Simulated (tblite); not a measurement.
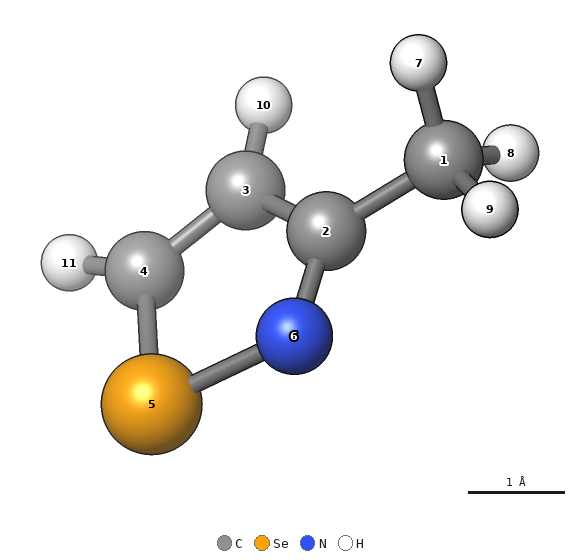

**Figure 1.** The input geometry (ball-and-stick view, seen at a tilt; atoms are numbered from 1 in the order of the input). Bond lengths as drawn: C–C 1.36 to 1.49 Å, C–H 1.07 to 1.09 Å, C–N 1.30 Å, C–Se 1.85 Å and N–Se 1.78 Å.

## Molecular dynamics, with input and output: C₄H₅NSe

C₄H₅NSe, SMILES Cc1cc[se]n1, computed with GFN2-xTB Langevin dynamics, gas phase (tblite 0.8.0).

**Input file**
```
{"job": {"kind": "md", "xc": "GFN2-xTB", "basis": "xTB", "temperature": 600, "steps": 2000, "every": 50}, "charge": 0, "multiplicity": 1}
C     -1.719388     0.052296     0.046038
C     -0.254371     0.313623    -0.053337
C      0.728418    -0.702115     0.108479
C      1.994144    -0.222623    -0.026521
Se     1.942546     1.590687    -0.375418
N      0.167737     1.523236    -0.301174
H     -1.962960    -0.341062     1.031960
H     -2.017912    -0.684471    -0.698164
H     -2.269457     0.973709    -0.120415
H      0.481775    -1.729265     0.314881
H      2.914893    -0.771345     0.047707
```

The first line tells a small driver script what to run in tblite; the rest is the geometry in Å.

Run on 1 CPU thread, shared host.

Launch command:
```bash
OMP_NUM_THREADS=1 python <driver script> task.json out
```

**Output**
```
t/fs     T/K      E/eV
    0.0   526.4   -467.74141
   25.0   328.3   -467.09436
   50.0   382.9   -467.29255
   75.0   360.3   -467.15165
  100.0   549.6   -467.03635
  125.0   410.8   -466.98057
  150.0   496.2   -466.88130
  175.0   559.1   -466.92852
  200.0   650.2   -466.87531
  225.0   609.2   -467.01722
  250.0   491.8   -466.92077
  275.0   590.9   -467.26200
  300.0   637.3   -467.22719
  325.0   625.1   -467.26867
  350.0   640.6   -467.12310
  375.0   419.7   -466.82140
  400.0   585.6   -466.78304
  425.0   492.7   -466.76766
  450.0   516.6   -466.95052
  475.0   924.1   -467.12849
  500.0   490.0   -466.71827
  525.0   588.3   -466.81242
  550.0   438.2   -466.65297
  575.0   587.2   -466.91560
  600.0   588.6   -466.75542
  625.0   688.1   -466.82645
  650.0   803.8   -466.94425
  675.0   750.5   -466.95283
  700.0   827.1   -467.29556
  725.0   810.9   -467.18777
  750.0   711.8   -467.20124
  775.0   685.0   -467.15061
  800.0   556.9   -466.97777
  825.0   701.9   -467.00460
  850.0   946.4   -466.82404
  875.0   616.4   -466.51821
  900.0   613.8   -466.76613
  925.0   559.8   -467.08023
  950.0   460.9   -466.90048
  975.0   674.5   -467.06534
 1000.0   569.7   -466.82856
```

**Trajectory as extended XYZ (Å, eV, eV/Å), 19 of the 41 frames kept, from step=0 to step=40**
```
11
Properties=species:S:1:pos:R:3:forces:R:3 step=0 time_fs=0.0 energy=-467.74141 temperature=526.4
C    -1.7194    0.0523    0.0460    0.0000  -0.0010  -0.0038
C    -0.2544    0.3136   -0.0533    0.0022  -0.0003  -0.0036
C     0.7284   -0.7021    0.1085    0.0045   0.0019   0.0049
C     1.9941   -0.2226   -0.0265    0.0026   0.0038  -0.0049
Se    1.9425    1.5907   -0.3754    0.0004  -0.0048   0.0044
N     0.1677    1.5232   -0.3012   -0.0011   0.0038  -0.0016
H    -1.9630   -0.3411    1.0320   -0.0017   0.0033  -0.0013
H    -2.0179   -0.6845   -0.6982   -0.0034  -0.0050  -0.0012
H    -2.2695    0.9737   -0.1204    0.0015  -0.0011   0.0065
H     0.4818   -1.7293    0.3149   -0.0032  -0.0003   0.0005
H     2.9149   -0.7713    0.0477   -0.0018  -0.0003   0.0001
11
Properties=species:S:1:pos:R:3:forces:R:3 step=2 time_fs=50.0 energy=-467.29255 temperature=382.9
C    -1.7016   -0.0953    0.0939   -1.1551  -1.4673   0.5299
C    -0.2959    0.2531   -0.0890   -0.7111  -1.1717   0.5126
C     0.6700   -0.6959    0.2532    1.3743   0.4087   0.0565
C     1.9034   -0.1509    0.1897    1.2656  -0.0333  -0.3908
Se    1.8485    1.6152   -0.3957    0.1761  -0.5284   0.3022
N     0.0981    1.4261   -0.3686   -0.3861   2.2274  -1.0002
H    -1.7530   -0.5179    1.1397   -0.5461   1.3710  -0.4910
H    -2.0139   -1.0304   -0.4091    0.3798   0.5280  -0.6233
H    -2.3592    0.7151   -0.2347    0.0374  -0.2965   0.7626
H     0.5274   -1.6586    0.6327   -0.4535  -1.1214   0.1902
H     2.8377   -0.6718    0.3196    0.0187   0.0836   0.1515
11
Properties=species:S:1:pos:R:3:forces:R:3 step=4 time_fs=100.0 energy=-467.03635 temperature=549.6
C    -1.7530   -0.2310    0.1432   -0.0832  -0.7184  -2.3903
C    -0.2804    0.1044   -0.0396   -1.7852  -0.4406   1.6367
C     0.7180   -0.7385    0.5010   -0.3047   0.0530  -0.7360
C     1.8791   -0.1398    0.1665    2.1957  -1.0320   1.0860
Se    1.7896    1.5275   -0.4504   -0.1858   0.9352  -0.7476
N     0.0624    1.2905   -0.4672   -1.5353   0.0819  -0.3904
H    -2.1774   -0.5571    1.0620    0.6382  -0.1151   1.0161
H    -2.1572   -0.9942   -0.6042    1.0129   0.5973   0.6308
H    -2.2394    0.6537   -0.1537   -0.8843   1.2562  -0.1727
H     0.5119   -1.6773    1.0065    0.3171   0.3194  -0.3862
H     2.8899   -0.4023    0.3491    0.6145  -0.9368   0.4536
11
Properties=species:S:1:pos:R:3:forces:R:3 step=7 time_fs=175.0 energy=-466.92852 temperature=559.1
C    -1.7299   -0.4778    0.1449    0.7711   1.9887   2.3747
C    -0.2563   -0.0202   -0.0828   -1.9178   0.4604   1.4596
C     0.8013   -0.9243    0.2353   -2.2972  -0.4415  -0.7730
C     2.0136   -0.3946    0.1047    1.9295  -0.8325  -0.3894
Se    1.8042    1.4193   -0.4447    0.5934  -0.6445   0.4280
N     0.0464    1.2272   -0.3440   -0.0674  -0.7856  -0.2168
H    -2.1015   -0.4225    1.2784    1.5004  -0.6848  -1.8950
H    -1.7969   -1.4241   -0.2839   -0.4202  -1.5228  -0.2432
H    -2.4772    0.1790   -0.2382   -0.0532   0.6016  -1.0491
H     0.4836   -1.9505    0.3503    0.5711  -0.0414   0.3905
H     2.8674   -1.1482    0.1718   -0.6098   1.9025  -0.0862
11
Properties=species:S:1:pos:R:3:forces:R:3 step=9 time_fs=225.0 energy=-467.01722 temperature=609.2
C    -1.6340   -0.6090   -0.0698   -0.0967   0.5728  -2.9571
C    -0.2000   -0.1145   -0.1937   -2.4189  -1.7818   1.0542
C     0.8050   -1.0784   -0.0204    1.5490  -0.7719  -1.4284
C     2.0562   -0.5359   -0.1638   -2.3082   2.0386   0.2762
Se    1.7763    1.3848   -0.2580    1.4823  -0.6907   0.2789
N     0.0732    1.1353   -0.1302   -0.5771   0.8206  -0.7662
H    -1.8467   -0.7035    0.9058   -0.5193  -0.2915   3.8435
H    -1.8817   -1.6250   -0.4709    0.6149   1.0694  -0.3557
H    -2.3579    0.1608   -0.4031    0.4866  -0.5062  -0.4021
H     0.5653   -2.1435   -0.1042    0.2894   0.5102   0.3888
H     3.0368   -0.8255   -0.0696    1.4981  -0.9696   0.0678
11
Properties=species:S:1:pos:R:3:forces:R:3 step=11 time_fs=275.0 energy=-467.26200 temperature=590.9
C    -1.6718   -0.7461   -0.2342    0.7473   0.6242   1.5651
C    -0.2187   -0.2908   -0.2815   -0.4247  -0.4357   0.8009
C     0.9221   -1.1739   -0.2034   -1.3849  -0.8587  -0.7069
C     2.0708   -0.5507   -0.3168    3.5514   2.2072   1.0160
Se    1.8131    1.3383   -0.1002   -0.6397  -0.9802  -0.6153
N     0.0283    0.9806   -0.2114    0.4939   0.1138   0.0019
H    -1.9542   -0.9407    0.8506    0.3190   0.4689  -1.1060
H    -1.7905   -1.6851   -0.7115   -0.1553  -0.6052  -0.7357
H    -2.3028    0.0481   -0.6345    0.0573  -0.3264   0.0695
H     1.0249   -2.2363   -0.2195   -0.9895  -0.5616  -0.0057
H     3.1342   -0.9313   -0.2186   -1.5746   0.3535  -0.2838
11
Properties=species:S:1:pos:R:3:forces:R:3 step=13 time_fs=325.0 energy=-467.26867 temperature=625.1
C    -1.5028   -0.8994   -0.1082    1.4786  -0.6699   1.1057
C    -0.0445   -0.4217   -0.2636   -3.7117   0.4506  -0.0004
C     1.0246   -1.2148   -0.5144    1.3280  -1.8657   0.9097
C     2.2035   -0.6275   -0.1767    0.4949  -0.0530  -0.7533
Se    1.9037    1.1528    0.0073   -0.0504   0.9105   0.3788
N     0.1432    0.8406   -0.0570    0.5808   1.0313   0.2207
H    -1.6126   -1.3918    0.9057    0.2313   0.4073  -1.0974
H    -1.8865   -1.5613   -0.8613    0.2989  -0.3611  -0.3433
H    -2.0841   -0.0298   -0.1017   -0.9550   1.2112   0.0798
H     0.8599   -2.2520   -0.5909    0.2052  -1.0550  -0.3889
H     3.1787   -1.0730   -0.1703    0.0992  -0.0061  -0.1115
11
Properties=species:S:1:pos:R:3:forces:R:3 step=16 time_fs=400.0 energy=-466.78304 temperature=585.6
C    -1.3840   -1.1574   -0.3124    0.6094   0.8077   1.7294
C     0.0752   -0.6874   -0.1723   -2.1759   1.0068   1.5846
C     1.1998   -1.4652   -0.3495    2.2011  -2.2514  -2.1769
C     2.4668   -0.8736   -0.3717   -3.0938   1.3247   1.2268
Se    1.9716    0.9383    0.1564    0.8459  -0.5616   0.6609
N     0.2505    0.4791    0.4145    0.9927   0.3248  -1.7041
H    -1.4234   -1.9868    0.4085   -0.3974  -0.4616  -1.1372
H    -1.6420   -1.2359   -1.3537    0.0485  -0.8952  -0.0724
H    -2.1364   -0.4467    0.1155    1.0185  -0.0090  -0.3158
H     1.0905   -2.4995   -0.7349    0.0369   0.5410   0.4817
H     3.4417   -1.3133   -0.3437   -0.0859   0.1737  -0.2770
11
Properties=species:S:1:pos:R:3:forces:R:3 step=18 time_fs=450.0 energy=-466.95052 temperature=516.6
C    -1.3049   -1.4429   -0.3344    0.9494   2.1069  -1.9249
C     0.1043   -0.8742   -0.0693   -0.3104   1.6578   1.2590
C     1.3065   -1.6193   -0.3177   -0.1779  -1.3533  -1.0340
C     2.4681   -0.9082   -0.4195   -0.8448   0.7884   1.4288
Se    2.0294    0.7860    0.3445    0.0821  -0.1032  -0.6045
N     0.2820    0.3938    0.3507    0.3854  -1.9857  -0.7882
H    -1.8048   -1.9398    0.4423    0.1503  -1.1490   0.8575
H    -1.0263   -1.9539   -1.2512   -0.8299  -1.0665   0.1780
H    -2.1065   -0.7124   -0.6791    1.4056  -0.0677   0.5343
H     1.3046   -2.7186   -0.5212   -0.2676   1.0696  -0.0264
H     3.4879   -1.2311   -0.6097   -0.5422   0.1028   0.1203
11
Properties=species:S:1:pos:R:3:forces:R:3 step=20 time_fs=500.0 energy=-466.71827 temperature=490.0
C    -1.2268   -1.5230   -0.3229    0.9236  -0.0102   0.8533
C     0.2771   -1.0800   -0.1691   -1.7797   1.7203  -0.8079
C     1.4444   -1.7073   -0.5229    1.6663  -0.4649   0.8765
C     2.6232   -1.1308   -0.1807   -1.3846   2.7425   0.4267
Se    2.1145    0.6880    0.3848    1.5334  -1.3933  -0.2858
N     0.5218    0.1635    0.2130   -3.1152   0.2411   0.3626
H    -1.5537   -1.4139    0.7227   -0.3934   0.1581  -0.4043
H    -1.4861   -2.5900   -0.5834    1.0124   1.1515  -0.0701
H    -1.8080   -0.8369   -0.9740    0.6465  -0.4334   0.4965
H     1.4463   -2.6915   -0.7472   -0.0409  -2.9878  -1.0943
H     3.6460   -1.3180   -0.1834    0.9317  -0.7239  -0.3532
11
Properties=species:S:1:pos:R:3:forces:R:3 step=22 time_fs=550.0 energy=-466.65297 temperature=438.2
C    -1.0383   -1.7577   -0.3442    2.8571   1.3912   1.9696
C     0.3529   -1.0422    0.0313   -2.3162   0.3985  -0.4273
C     1.5023   -1.6598   -0.3819    0.9264  -5.1386  -1.9169
C     2.6655   -1.0132   -0.2861    1.4270   0.5458   0.4998
Se    2.2585    0.5888    0.5116    1.1202   0.9065  -0.1525
N     0.5908    0.2042    0.4012   -2.1335  -0.3502   0.7799
H    -1.8364   -1.8825    0.3548   -0.2515   1.0012   0.5536
H    -0.7224   -2.7278   -0.5186    0.6151  -2.0455  -0.6203
H    -1.2606   -1.3063   -1.2440   -1.1147   0.9271  -1.6241
H     1.6098   -2.7481   -0.8156   -0.7705   1.8844   0.7739
H     3.6375   -1.4415   -0.5278   -0.3594   0.4796   0.1644
11
Properties=species:S:1:pos:R:3:forces:R:3 step=24 time_fs=600.0 energy=-466.75542 temperature=588.6
C    -0.9542   -1.6122   -0.0879    1.7647   0.2935   0.2320
C     0.5995   -1.1961   -0.0167   -2.8943  -0.0964  -1.3690
C     1.7085   -1.5805   -0.7750    1.5808   0.8430   1.8727
C     2.7827   -0.7989   -0.3528    1.1814  -0.6912  -1.3877
Se    2.2920    0.6241    0.6315    1.6329   0.7383   0.2333
N     0.7696   -0.0473    0.5550   -3.7503   0.5249   1.9957
H    -1.4669   -1.0000    0.6658    0.2859  -0.1146  -0.2897
H    -1.1704   -2.6770    0.1754    0.4859   0.8805  -0.6775
H    -1.3094   -1.2881   -1.0873    0.1514  -0.6462   0.6294
H     1.9025   -2.4074   -1.3654   -0.1609  -1.3443  -0.8764
H     3.8338   -0.8591   -0.6127   -0.2775  -0.3877  -0.3629
11
Properties=species:S:1:pos:R:3:forces:R:3 step=27 time_fs=675.0 energy=-466.95283 temperature=750.5
C    -0.9568   -1.4910   -0.0200   -0.9367  -1.6338   1.3989
C     0.3204   -0.7248   -0.0341   -0.5867  -1.0677  -1.1074
C     1.3834   -1.2753   -0.8575   -1.4499   1.4507   1.8624
C     2.5672   -0.7189   -0.6302    1.0603   0.1922  -0.8233
Se    2.3708    0.6225    0.5424   -0.7844   1.6838   1.5592
N     0.4939    0.2839    0.7425    2.6359  -0.0636  -0.5918
H    -1.8487   -1.1365   -0.6084    1.1599  -0.0614   0.7276
H    -1.1926   -1.5714    1.0994   -0.3566   0.3347  -1.4951
H    -0.7581   -2.5766   -0.2967   -0.2220   1.3305  -0.0569
H     1.1855   -2.0219   -1.5025   -0.5248  -2.2621  -1.9090
H     3.4545   -0.9258   -1.2175    0.0051   0.0966   0.4354
11
Properties=species:S:1:pos:R:3:forces:R:3 step=29 time_fs=725.0 energy=-467.18777 temperature=810.9
C    -1.2221   -1.1961    0.0719    2.1914  -0.1156  -1.3008
C     0.2617   -0.8652    0.1144   -0.5790   0.1025  -0.9574
C     1.2067   -1.2955   -0.8955   -2.0986  -2.1046  -0.9630
C     2.3144   -0.5697   -0.8286    2.3160   0.2192  -1.7095
Se    2.2872    0.7195    0.4302   -0.5016   0.1077   0.9899
N     0.6452    0.0974    0.8811    0.3426   0.7502   0.4046
H    -1.3215   -1.8378   -0.7730   -0.4578  -0.4198  -0.7296
H    -1.8144   -0.3324   -0.0245   -0.4320   1.1746  -0.2877
H    -1.5619   -1.6959    0.8973   -0.5673  -1.2768   2.2392
H     1.0320   -2.1322   -1.6995    0.1987   1.6400   1.7604
H     3.1466   -0.6249   -1.5495   -0.4123  -0.0775   0.5540
11
Properties=species:S:1:pos:R:3:forces:R:3 step=31 time_fs=775.0 energy=-467.15061 temperature=685.0
C    -1.3539   -1.0601    0.1678   -1.1053   0.6544   1.4485
C     0.0693   -0.5605   -0.0634   -1.6265   0.3406   0.2600
C     0.9390   -1.1986   -0.9490    1.1801   0.6742   0.0602
C     2.1507   -0.5646   -0.8729    1.6455  -1.3915  -1.5763
Se    2.2443    0.8160    0.2849   -0.6157   0.2362  -0.2737
N     0.4996    0.5604    0.4748   -0.8771  -0.5451   1.3208
H    -1.4500   -2.1631    0.4563    0.5585   1.4753  -0.6646
H    -1.9634   -0.8658   -0.7603    0.5288  -0.2406   1.0586
H    -1.8479   -0.4863    1.0952    1.0567  -0.9638  -2.1219
H     0.7378   -1.9524   -1.6719   -0.2313  -0.4551   0.0582
H     3.0287   -0.8742   -1.4684   -0.5137   0.2154   0.4301
11
Properties=species:S:1:pos:R:3:forces:R:3 step=33 time_fs=825.0 energy=-467.00460 temperature=701.9
C    -1.3555   -0.7009   -0.0161    0.7104  -1.7973  -1.4896
C     0.0181   -0.3030   -0.3340    0.1154   1.6454   1.2569
C     0.8715   -1.0498   -1.1230    2.4205   1.3225   1.7480
C     2.1726   -0.5981   -0.8142    0.3194  -2.1360  -2.3920
Se    2.2168    0.8972    0.1324    1.2243   0.7353   0.4423
N     0.5451    0.7305    0.3267   -2.6346  -0.0074   0.2957
H    -1.4244   -1.1193    0.9402    0.2839  -0.9122   1.4803
H    -1.6448   -1.4427   -0.7556   -0.2358  -0.2601  -0.0047
H    -2.0615    0.0255   -0.0063   -1.8248   2.6308  -0.2907
H     0.5216   -1.8997   -1.6004    0.0762  -1.1933  -0.9247
H     3.1134   -1.0081   -1.1868   -0.4551  -0.0277  -0.1215
11
Properties=species:S:1:pos:R:3:forces:R:3 step=36 time_fs=900.0 energy=-466.76613 temperature=613.8
C    -1.3752   -0.2638   -0.4771   -3.3153  -0.7095  -1.6270
C     0.0557   -0.1682   -0.3578    2.4156   1.9784   0.4060
C     0.9841   -1.1839   -0.8279   -0.3424   1.0630  -0.5390
C     2.3063   -0.8698   -0.9944   -1.1078   1.6875   1.1297
Se    2.3639    0.8496   -0.2520    0.4788   1.1976   0.4003
N     0.5627    1.0460    0.0417    1.2146  -3.7444  -1.3595
H    -1.8702    0.6221   -0.9791    1.0006  -0.4577   0.4721
H    -1.9842   -0.3381    0.4490    0.7620  -0.3510  -0.3151
H    -1.6594   -1.1141   -1.2045    0.3848   0.8365   1.3578
H     0.6586   -2.0171   -1.3523   -1.0568  -1.6031  -0.3051
H     3.1404   -1.3751   -1.4648   -0.4341   0.1027   0.3796
11
Properties=species:S:1:pos:R:3:forces:R:3 step=38 time_fs=950.0 energy=-466.90048 temperature=460.9
C    -1.5366    0.1212   -0.2882   -1.8897  -0.7433   1.2911
C    -0.0903   -0.0872   -0.3795    1.7539   1.3129  -0.6065
C     0.6433   -1.2328   -0.7855    1.8790  -1.3890   0.0981
C     2.0170   -1.1243   -0.7980   -0.0621   2.1401   0.3194
Se    2.4634    0.8285   -0.3437   -2.0676  -2.5117  -0.4808
N     0.6421    1.0008   -0.1901    0.2368  -0.3578   0.1858
H    -2.1063    0.2669   -1.1662    0.2821   0.5548  -1.8235
H    -1.7872    1.0049    0.3158    0.4020  -0.3782   0.1098
H    -2.1497   -0.7470    0.0624    1.0287   0.2262   0.6234
H     0.3255   -2.2591   -0.9924   -0.6631   0.6207   0.0983
H     2.8359   -1.8204   -1.0388   -0.9000   0.5253   0.1849
11
Properties=species:S:1:pos:R:3:forces:R:3 step=40 time_fs=1000.0 energy=-466.82856 temperature=569.7
C    -1.5224    0.3733   -0.3625    0.4694   0.9530  -2.2451
C    -0.0042    0.2053   -0.2690   -1.5153   1.7974  -1.1082
C     0.5023   -1.1254   -0.3521    0.1321   1.3501   1.3523
C     1.8570   -1.1937   -0.3040    0.3292   0.8498   0.5458
Se    2.4159    0.6993   -0.4261    1.0587  -1.2645   0.0638
N     0.7714    1.2991   -0.4021   -0.9131  -2.7985   0.4963
H    -1.7321    0.3421   -1.4926    0.1759   0.1229   1.3056
H    -1.9840    1.2906   -0.0070    0.7387   0.3713   0.0361
H    -2.1325   -0.3758    0.0458   -0.1734  -1.4139   0.7049
H    -0.2420   -1.8338   -0.0989   -0.0446  -1.0594  -0.2680
H     2.4414   -2.0752    0.0442   -0.2576   1.0916  -0.8834
```

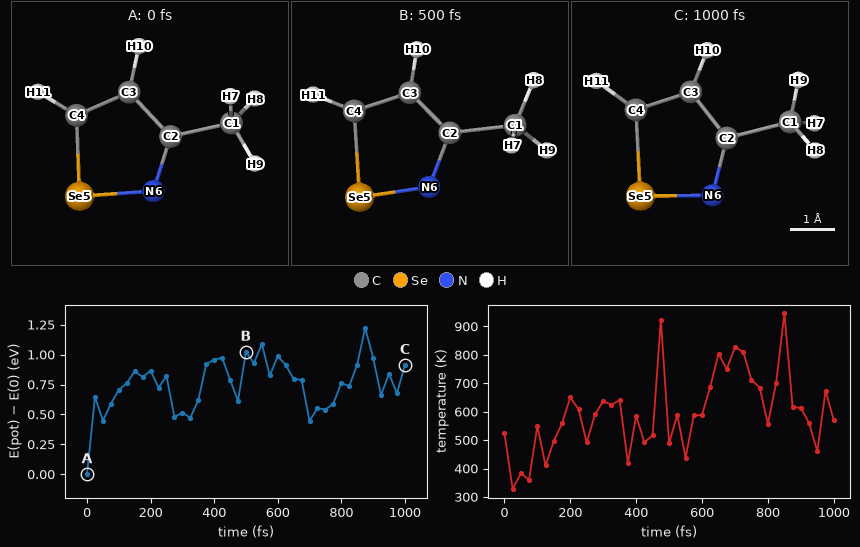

**Figure 2.** Frames of the molecular dynamics (ball-and-stick, seen at a tilt) above the curves, on which the letters mark them. The trajectory kept here has 41 frames over 1000 fs. The temperature starts at 526 K, ranges from 328 to 946 K and averages 651 K over the second half. The potential energy ends 0.913 eV above its first value. After an unweighted best fit of the last frame on the first, the root-mean-square displacement is 1.03 Å, and H7 has moved furthest (1.99 Å).

**Key numbers**

| quantity | value |
| --- | --- |
| outcome | finished |
| mean temperature over the second half | 651 K |
| trajectory | 41 frames kept, 1000 fs |
| wall time | 6.8 s |
| peak memory | 0.18 GiB |

Hardware used: one thread of Arm Neoverse V2. The machine was shared with other jobs.
